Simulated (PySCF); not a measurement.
Run report: SiNH5O, NMR shielding calculation

- system: SiNH5O
- method: GIAO PBE0/pcSseg-1 NMR shielding, non-relativistic, gas phase (PySCF 2.14.0)

The geometry comes from this level: GFN2-xTB. Figures and captions count atoms from 1; the log counts them from 0 in places.

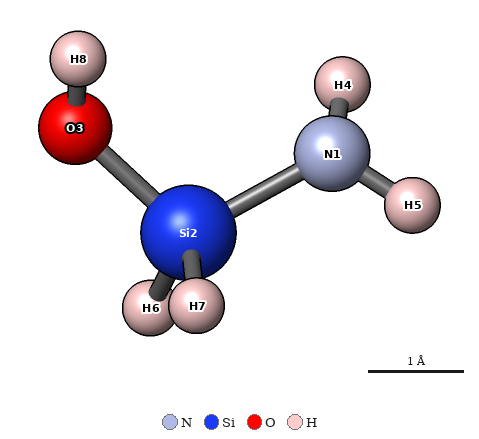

**Figure 1.** The structure (ball-and-stick view, seen at a tilt; atoms are numbered from 1 in the order of the input).

The input
```
{"job": {"kind": "nmr", "xc": "PBE0", "basis": "pcSseg-1"}, "charge": 0, "multiplicity": 1}
N      1.197666     0.079283     0.131040
Si    -0.435183    -0.406899    -0.158405
O     -1.399897     0.881344     0.064736
H      1.531267     0.916762    -0.320992
H      1.915656    -0.624577     0.096211
H     -0.805928    -0.777066    -1.520776
H     -0.666964    -1.463273     0.825024
H     -1.327560     1.403839     0.858598
```

The first line tells a small driver script what to run in PySCF; the rest is the geometry in Å.

Run as:
```bash
OMP_NUM_THREADS=1 python <driver script> task.json out
```

Log
```
coarse grid: 6872 points
cycle   1  E = -422.1108034785  dE =  2.261e-01  |g| = 7.755e-01  |ddm| = 2.423e+00
cycle   2  E = -421.9882011904  dE =  1.226e-01  |g| = 1.120e+00  |ddm| = 1.363e+00
cycle   3  E = -422.2192903293  dE = -2.311e-01  |g| = 6.908e-02  |ddm| = 9.096e-01
cycle   4  E = -422.2199225692  dE = -6.322e-04  |g| = 3.937e-02  |ddm| = 6.743e-02
cycle   5  E = -422.2202206538  dE = -2.981e-04  |g| = 6.639e-03  |ddm| = 3.253e-02
cycle   6  E = -422.2202300760  dE = -9.422e-06  |g| = 8.419e-04  |ddm| = 6.166e-03
final grid: 60992 points
cycle   7  E = -422.2433683319  dE = -7.992e-06  |g| = 7.519e-03  |ddm| = 1.019e-02
cycle   8  E = -422.2433549499  dE =  1.338e-05  |g| = 1.126e-02  |ddm| = 1.238e-02
cycle   9  E = -422.2433789254  dE = -2.398e-05  |g| = 2.836e-04  |ddm| = 7.490e-03
cycle  10  E = -422.2433789338  dE = -8.363e-09  |g| = 1.761e-04  |ddm| = 2.734e-04
cycle  11  E = -422.2433789394  dE = -5.660e-09  |g| = 2.603e-05  |ddm| = 1.426e-04
cycle  12  E = -422.2433789396  dE = -1.298e-10  |g| = 2.608e-06  |ddm| = 1.959e-05
```

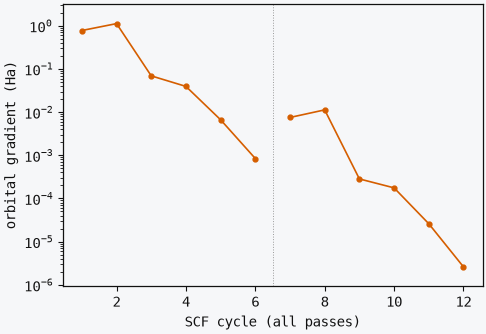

**Figure 2.** Convergence of the self-consistent field: orbital gradient against the SCF cycle. The dotted line marks the change from a coarse to the final integration grid. The first 6 cycles use a coarse grid, the final grid takes over at cycle 7, and the field converges after 12 cycles in all.

```
converged SCF energy = -422.2433789396

GIAO shielding tensors (ppm)
atom      isotropic    diamagn.    paramagn.     s11        s22        s33       span
  0 N      243.791     318.529     -74.737    203.660    255.748    271.966     68.305
  1 Si     377.617     878.730    -501.113    356.428    363.974    412.449     56.021
  2 O      306.350     388.327     -81.977    275.368    308.316    335.366     59.999
  3 H       31.292      31.580      -0.288     24.720     27.634     41.522     16.802
  4 H       31.572      31.060       0.512     25.030     26.811     42.874     17.844
  5 H       26.656      29.291      -2.635     23.096     24.908     31.964      8.868
  6 H       26.710      29.533      -2.823     23.345     24.694     32.093      8.748
  7 H       30.377      31.669      -1.292     22.606     25.361     43.164     20.558
```

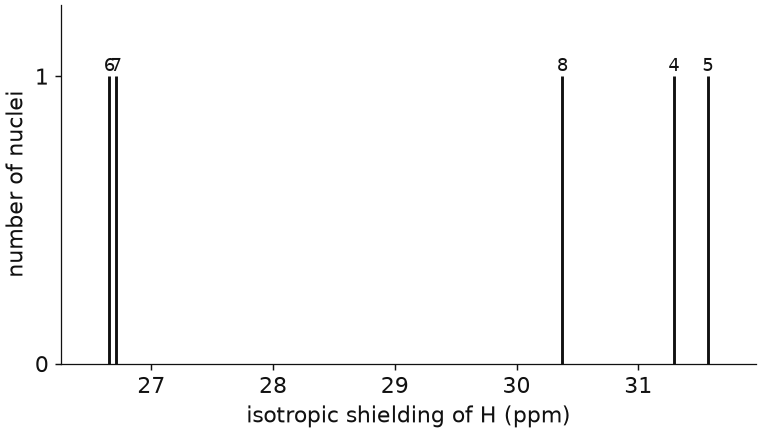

**Figure 3.** Isotropic shieldings of the hydrogen nuclei in this fixed geometry, labelled by atom number; shielding grows to the right, so chemical shift grows to the left. The least shielded is H6 (26.7 ppm), the most shielded H5 (31.6 ppm).

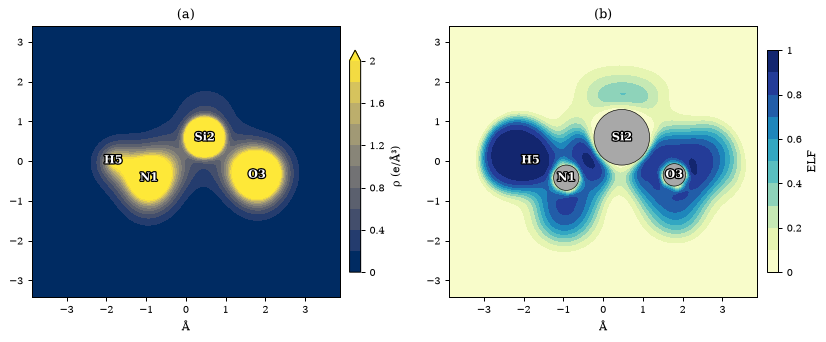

**Figure 4.** (a) total electron density; (b) ELF on the plane of atoms N1, Si2 and O3. Grey discs, where drawn, cover atomic cores. Atoms in the plane: N, Si, O and H. Si–O (1.62 Å): ρ is about 1.2 e/Å³ halfway; the ELF peaks at about 0.85 between the atoms (a polar covalent bond). N–H (1.01 Å): ρ is about 2.8 e/Å³ halfway, with its minimum of 2.3 e/Å³ about 0.8 Å from N; the ELF climbs to about 1 towards the hydrogen, as it does in any bond to H (a covalent bond by its length).

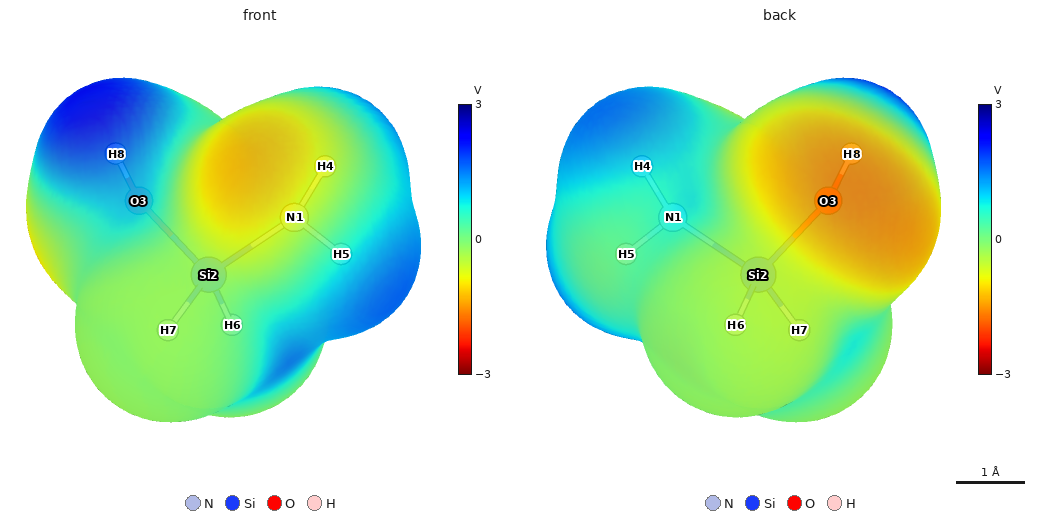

**Figure 5.** The molecular electrostatic potential painted on the density surface at 0.002 e/bohr³, seen at a tilt and from behind; the colour scale runs from red (negative) to blue (positive).

Results in brief

```json
{"quantity": "outcome", "value": "converged"}
{"quantity": "total energy", "value": "−422.243379 hartree"}
{"quantity": "HOMO", "value": "−7.50 eV"}
{"quantity": "LUMO", "value": "1.13 eV"}
{"quantity": "dipole moment", "value": "1.75 D"}
{"quantity": "isotropic shielding, N", "value": "243.8 ppm"}
{"quantity": "isotropic shielding, Si", "value": "377.6 ppm"}
{"quantity": "isotropic shielding, O", "value": "306.3 ppm"}
{"quantity": "isotropic shielding, H", "value": "26.7 to 31.6 ppm"}
{"quantity": "hardware", "value": "1 CPU thread, shared host"}
{"quantity": "wall time", "value": "6.1 s"}
{"quantity": "peak memory", "value": "0.37 GiB"}
```

Hardware: one thread of Intel Xeon Platinum 8488C. The machine was shared with other jobs.
